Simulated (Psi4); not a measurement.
## Run report: CH6ClSi2, single-point calculation

CH6ClSi2, multiplicity 2, computed with r2SCAN/aug-pcseg-1, UKS (Psi4 1.11).

The geometry comes from this level: PBE0-D4/def2-TZVP.

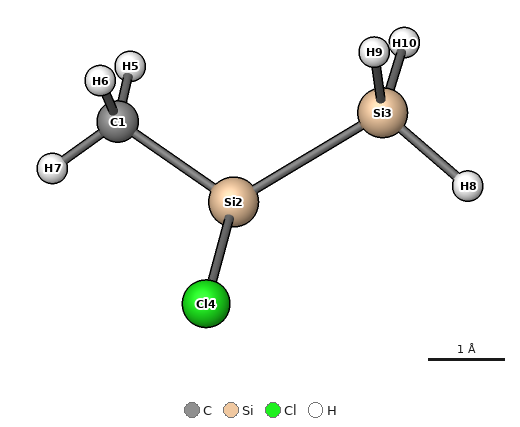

Figure 1. The structure as given in the input (ball-and-stick view, seen at a tilt; atoms are numbered from 1 in the order of the input). Bond lengths as drawn: Cl–Si 2.07 Å, C–H 1.09 Å, C–Si 1.87 Å, H–Si 1.49 Å and Si–Si 2.34 Å.

## Input file (calc.in)
```
memory 1600 mb

molecule geom {
  0 2
  C     -0.817600     1.375900    -0.759000
  Si    -0.393400    -0.447400    -0.745400
  Si     1.253500    -1.073900     0.791400
  Cl    -2.123100    -1.512600    -0.330000
  H      0.078700     1.966200    -0.965000
  H     -1.223500     1.680800     0.209700
  H     -1.561600     1.592100    -1.528300
  H      1.490500    -2.535600     0.676400
  H      0.871400    -0.750900     2.195100
  H      2.508200    -0.345800     0.457800
  units angstrom
  symmetry c1
}

set globals {
  basis aug-pcseg-1
  reference uks
  puream true
  scf_type df
  dft_radial_points 99
  dft_spherical_points 590
  maxiter 100
}

energy("r2scan")
```

Run as:
```bash
psi4 -i calc.in -o calc.out -n 1
```

## The program's output
```
Psi4 1.11 release

   => Loading Basis Set <=

    Name: AUG-PCSEG-1
    Role: ORBITAL
    Keyword: BASIS

         ---------------------------------------------------------
                                   SCF
                              UKS Reference
                        1 Threads,   1525 MiB Core
         ---------------------------------------------------------

  ==> Geometry <==

    Molecular point group: c1
    Full point group: C1

    Geometry (in Angstrom), charge = 0, multiplicity = 2:

       Center              X                  Y                   Z               Mass
    ------------   -----------------  -----------------  -----------------  -----------------
         C           -0.287085471957     2.085501319485    -0.591000019000    12.000000000000
         SI           0.137114528043     0.262201319485    -0.577400019000    27.976926534650
         SI           1.784014528043    -0.364298680515     0.959399981000    27.976926534650
         CL          -1.592585471957    -0.802998680515    -0.162000019000    34.968852682000
         H            0.609214528043     2.675801319485    -0.797000019000     1.007825032230
         H           -0.692985471957     2.390401319485     0.377699981000     1.007825032230
         H           -1.031085471957     2.301701319485    -1.360300019000     1.007825032230
         H            2.021014528043    -1.825998680515     0.844399981000     1.007825032230
         H            1.401914528043    -0.041298680515     2.363099981000     1.007825032230
         H            3.038714528043     0.363801319485     0.625799981000     1.007825032230

  Running in c1 symmetry.

  Rotational constants: A =      0.13228  B =      0.07213  C =      0.05024 [cm^-1]
  Rotational constants: A =   3965.50776  B =   2162.51517  C =   1506.12715 [MHz]
  Nuclear repulsion =  257.389575034731365

  Charge       = 0
  Multiplicity = 2
  Electrons    = 57
  Nalpha       = 29
  Nbeta        = 28

  ==> Algorithm <==

  SCF Algorithm Type is DF.
  DIIS enabled.
  MOM disabled.
  Fractional occupation disabled.
  Guess Type is SAD.
  Energy threshold   = 1.00e-06
  Density threshold  = 1.00e-06
  Integral threshold = 1.00e-12

  ==> Primary Basis <==

  Basis Set: AUG-PCSEG-1
    Blend: AUG-PCSEG-1
    Number of shells: 72
    Number of basis functions: 158
    Number of Cartesian functions: 166
    Spherical Harmonics?: true
    Max angular momentum: 2

  ==> DFT Potential <==

   => LibXC <=

    Version 7.1.2

   => Composite Functional: R2SCAN <=

    r2SCAN Meta-GGA XC Functional  (0.1021/acs.jpclett.0c02405)

    Deriv               =              1
    GGA                 =           TRUE
    Meta                =           TRUE

    Exchange Hybrid     =          FALSE
    MP2 Hybrid          =          FALSE

   => Exchange Functionals <=

    1.0000   XC_MGGA_X_R2SCAN

   => Correlation Functionals <=

    1.0000   XC_MGGA_C_R2SCAN

   => LibXC Density Thresholds  <==

    XC_MGGA_C_R2SCAN:  1.00E-15
    XC_MGGA_X_R2SCAN:  1.00E-11

   => Molecular Quadrature <=

    Radial Scheme          =       TREUTLER
    Pruning Scheme         =           NONE
    Nuclear Scheme         =       TREUTLER

    Blocking Scheme        =         OCTREE
    BS radius alpha        =              1
    Pruning alpha          =              1
    Radial Points          =             99
    Spherical Points       =            590
    Total Points           =         558138
    Total Blocks           =           3988
    Max Points             =            256
    Max Functions          =            155
    Weights Tolerance      =       1.00E-15

   => Loading Basis Set <=

    Name: (AUG-PCSEG-1 AUX)
    Role: JKFIT
    Keyword: DF_BASIS_SCF

  ==> Integral Setup <==

  DFHelper Memory: AOs need 0.111 GiB; user supplied 0.111 GiB.
  SCF_SUBTYPE=INCORE selected. In-core MEM_DF algorithm will be used.
  Using in-core AOs.

  ==> MemDFJK: Density-Fitted J/K Matrices <==

    J tasked:                   Yes
    K tasked:                    No
    wK tasked:                   No
    Memory [MiB]:               113
    Algorithm:                 Core
    Schwarz Cutoff:           1E-12
    Mask sparsity (%):       1.9628
    Fitting Condition:        1E-10

   => Auxiliary Basis Set <=

  Basis Set: (AUG-PCSEG-1 AUX)
    Blend: DEF2-UNIVERSAL-JKFIT
    Number of shells: 175
    Number of basis functions: 567
    Number of Cartesian functions: 674
    Spherical Harmonics?: true
    Max angular momentum: 4

  Cached 16.7% of DFT collocation blocks in 0.864 [GiB].

  Minimum eigenvalue in the overlap matrix is 1.8446992171E-04.
  Reciprocal condition number of the overlap matrix is 1.5274576517E-05.
    Using symmetric orthogonalization.

  ==> Pre-Iterations <==

  SCF Guess: Superposition of Atomic Densities via on-the-fly atomic UHF (no occupation information).

   -------------------------
    Irrep   Nso     Nmo
   -------------------------
     A        158     158
   -------------------------
    Total     158     158
   -------------------------

  ==> Iterations <==

                           Total Energy        Delta E     RMS |[F,P]|

   @DF-UKS iter SAD: -1080.22875024747714   -1.08023e+03   0.00000e+00
   @DF-UKS iter   1: -1080.35160148813566   -1.22851e-01   5.32846e-03 ADIIS/DIIS
   @DF-UKS iter   2: -1079.96581105217001    3.85790e-01   6.67914e-03 ADIIS/DIIS
   @DF-UKS iter   3: -1080.73525381371746   -7.69443e-01   9.60721e-04 ADIIS/DIIS
   @DF-UKS iter   4: -1080.75017822403970   -1.49244e-02   4.15369e-04 ADIIS/DIIS
   @DF-UKS iter   5: -1080.75312687853238   -2.94865e-03   1.03988e-04 ADIIS/DIIS
   @DF-UKS iter   6: -1080.75330028744406   -1.73409e-04   4.24031e-05 DIIS
   @DF-UKS iter   7: -1080.75333205938750   -3.17719e-05   7.58952e-06 DIIS
   @DF-UKS iter   8: -1080.75333314836644   -1.08898e-06   2.86361e-06 DIIS
   @DF-UKS iter   9: -1080.75333330819194   -1.59826e-07   7.54782e-07 DIIS
  Energy and wave function converged.

  ==> Post-Iterations <==

   Electrons on quadrature grid:
      Nalpha   =   29.0000005221 ; deviation = 5.221e-07
      Nbeta    =   28.0000004745 ; deviation = 4.745e-07
      Ntotal   =   57.0000009967 ; deviation = 9.967e-07

   @Spin Contamination Metric:   4.181447385E-03
   @S^2 Expected:                7.500000000E-01
   @S^2 Observed:                7.541814474E-01
   @S   Expected:                5.000000000E-01
   @S   Observed:                5.000000000E-01

    Orbital Energies [Eh]
    ---------------------

    Alpha Occupied:

       1A   -101.173804     2A    -65.848768     3A    -65.813470
       4A    -10.041504     5A     -9.355164     6A     -7.103766
       7A     -7.098309     8A     -7.097294     9A     -5.235614
      10A     -5.206765    11A     -3.584000    12A     -3.582040
      13A     -3.578104    14A     -3.551893    15A     -3.551194
      16A     -3.551014    17A     -0.787080    18A     -0.684723
      19A     -0.527099    20A     -0.455410    21A     -0.398723
      22A     -0.396734    23A     -0.354269    24A     -0.336609
      25A     -0.332060    26A     -0.321330    27A     -0.315170
      28A     -0.272999    29A     -0.191423

    Alpha Virtual:

      30A     -0.032130    31A     -0.015622    32A      0.004139
      33A      0.006933    34A      0.024534    35A      0.027542
      36A      0.028971    37A      0.031521    38A      0.043355
      39A      0.045610    40A      0.048308    41A      0.054686
      42A      0.055061    43A      0.056731    44A      0.074115
      45A      0.080305    46A      0.085756    47A      0.095116
      48A      0.097457    49A      0.100903    50A      0.103301
      51A      0.104713    52A      0.111057    53A      0.115921
      54A      0.118034    55A      0.120177    56A      0.123589
      57A      0.127242    58A      0.133036    59A      0.159691
      60A      0.165554    61A      0.175782    62A      0.182964
      63A      0.187955    64A      0.195630    65A      0.208932
      66A      0.214051    67A      0.224394    68A      0.228210
      69A      0.232355    70A      0.244862    71A      0.247571
      72A      0.252009    73A      0.258150    74A      0.260769
      75A      0.269020    76A      0.280224    77A      0.282499
      78A      0.291350    79A      0.295702    80A      0.298864
      81A      0.305396    82A      0.308317    83A      0.316514
      84A      0.326192    85A      0.332657    86A      0.334324
      87A      0.343526    88A      0.345256    89A      0.354970
      90A      0.365538    91A      0.369818    92A      0.383987
      93A      0.389900    94A      0.406693    95A      0.420793
      96A      0.432716    97A      0.446188    98A      0.457942
      99A      0.482238   100A      0.487081   101A      0.498547
     102A      0.517147   103A      0.532590   104A      0.544469
     105A      0.558877   106A      0.628786   107A      0.642802
     108A      0.658299   109A      0.682990   110A      0.687429
     111A      0.711099   112A      0.743727   113A      0.746177
     114A      0.761834   115A      0.785219   116A      0.796315
     117A      0.823834   118A      0.847636   119A      0.857194
     120A      0.890284   121A      0.901593   122A      0.916890
     123A      0.938357   124A      0.952725   125A      0.957844
     126A      0.970224   127A      0.976587   128A      0.993993
     129A      1.041190   130A      1.066132   131A      1.081102
     132A      1.092361   133A      1.116229   134A      1.311125
     135A      1.383924   136A      1.640190   137A      1.655565
     138A      1.866787   139A      1.909927   140A      1.956817
     141A      1.960450   142A      2.014638   143A      2.030223
     144A      2.059056   145A      2.121168   146A      2.132396
     147A      2.135594   148A      2.241358   149A      2.254230
     150A      2.380108   151A      2.547260   152A      2.654706
     153A      2.664153   154A      2.775905   155A      2.779420
     156A      3.119506   157A      3.371521   158A      3.377338

    Beta Occupied:

       1A   -101.173025     2A    -65.845274     3A    -65.813175
       4A    -10.040971     5A     -9.354757     6A     -7.103104
       7A     -7.096908     8A     -7.096811     9A     -5.232813
      10A     -5.206507    11A     -3.579744    12A     -3.575670
      13A     -3.574533    14A     -3.551205    15A     -3.550943
      16A     -3.550708    17A     -0.783407    18A     -0.682102
      19A     -0.520627    20A     -0.442499    21A     -0.396541
      22A     -0.392112    23A     -0.349990    24A     -0.331973
      25A     -0.329710    26A     -0.318483    27A     -0.307686
      28A     -0.267253

    Beta Virtual:

      29A     -0.111078    30A     -0.020541    31A     -0.006701
      32A      0.009139    33A      0.015406    34A      0.025590
      35A      0.028746    36A      0.031990    37A      0.036132
      38A      0.044879    39A      0.048119    40A      0.051325
      41A      0.052256    42A      0.058584    43A      0.058982
      44A      0.076726    45A      0.081064    46A      0.088814
      47A      0.094585    48A      0.097840    49A      0.102193
      50A      0.103703    51A      0.107252    52A      0.113909
      53A      0.116853    54A      0.120039    55A      0.123402
      56A      0.125232    57A      0.129175    58A      0.136153
      59A      0.166277    60A      0.170570    61A      0.181036
      62A      0.185748    63A      0.192229    64A      0.196002
      65A      0.213076    66A      0.218027    67A      0.226847
      68A      0.231321    69A      0.233043    70A      0.245597
      71A      0.250070    72A      0.251766    73A      0.261256
      74A      0.265076    75A      0.270697    76A      0.281830
      77A      0.282296    78A      0.292132    79A      0.299247
      80A      0.303788    81A      0.305492    82A      0.312482
      83A      0.316019    84A      0.329673    85A      0.334143
      86A      0.337785    87A      0.343986    88A      0.350095
      89A      0.355888    90A      0.366927    91A      0.373246
      92A      0.386560    93A      0.396032    94A      0.408902
      95A      0.423812    96A      0.440009    97A      0.448182
      98A      0.463893    99A      0.483576   100A      0.495151
     101A      0.502843   102A      0.520981   103A      0.537387
     104A      0.554825   105A      0.564850   106A      0.636742
     107A      0.652040   108A      0.663317   109A      0.690299
     110A      0.696000   111A      0.721587   112A      0.747065
     113A      0.749561   114A      0.769678   115A      0.798827
     116A      0.807716   117A      0.837424   118A      0.858489
     119A      0.864132   120A      0.898214   121A      0.905898
     122A      0.925027   123A      0.944726   124A      0.959459
     125A      0.961864   126A      0.975443   127A      0.985228
     128A      0.999222   129A      1.044582   130A      1.075167
     131A      1.087043   132A      1.095674   133A      1.121371
     134A      1.319075   135A      1.386464   136A      1.644629
     137A      1.659789   138A      1.868742   139A      1.913803
     140A      1.959390   141A      1.961851   142A      2.019545
     143A      2.033350   144A      2.061329   145A      2.125216
     146A      2.132737   147A      2.138608   148A      2.248041
     149A      2.257707   150A      2.382231   151A      2.551843
     152A      2.658310   153A      2.664745   154A      2.779600
     155A      2.783914   156A      3.123398   157A      3.376047
     158A      3.381212

    Final Occupation by Irrep:
              A
    DOCC [    28 ]
    SOCC [     1 ]
    NA   [    29 ]
    NB   [    28 ]

  @DF-UKS Final Energy: -1080.75333330819194

   => Energetics <=

    Nuclear Repulsion Energy =            257.3895750347313651
    One-Electron Energy =               -2005.6423840420388842
    Two-Electron Energy =                 745.1319982190466362
    DFT Exchange-Correlation Energy =     -77.6325225199312570
    Empirical Dispersion Energy =           0.0000000000000000
    VV10 Nonlocal Energy =                  0.0000000000000000
    Total Energy =                      -1080.7533333081919409

  UHF NO Occupations:
  HONO-2 :   27  A 1.9997636
  HONO-1 :   28  A 1.9985058
  HONO-0 :   29  A 1.0000000
  LUNO+0 :   30  A 0.0014942
  LUNO+1 :   31  A 0.0002364
  LUNO+2 :   32  A 0.0001687
  LUNO+3 :   33  A 0.0001065

Computation Completed

Properties will be evaluated at   0.000000,   0.000000,   0.000000 [a0]

Properties computed using the SCF density matrix

 Multipole Moments:

 ------------------------------------------------------------------------------------
     Multipole            Electronic (a.u.)      Nuclear  (a.u.)        Total (a.u.)
 ------------------------------------------------------------------------------------

 L = 1.  Multiply by 2.5417464519 to convert [e a0] to [Debye]
 Dipole X            :         -6.1712134            6.5122383            0.3410249
 Dipole Y            :         -5.6032446            6.2305692            0.6273245
 Dipole Z            :         -2.1248564            2.0819092           -0.0429472
 Magnitude           :                                                    0.7153170

 ------------------------------------------------------------------------------------

	total time  =         75 seconds =       1.25 minutes

    Psi4 run time: 0:01:15.16
```

## Key numbers

- outcome: converged
- total energy: −1080.753333 hartree
- basis functions: 158
- ⟨S²⟩: 0.754
- dipole moment: 1.82 D
- hardware: 1 thread of Intel Xeon (Sapphire Rapids), 16 GiB of memory available, shared host
- wall time: 76 s
- peak memory: 1.2 GiB
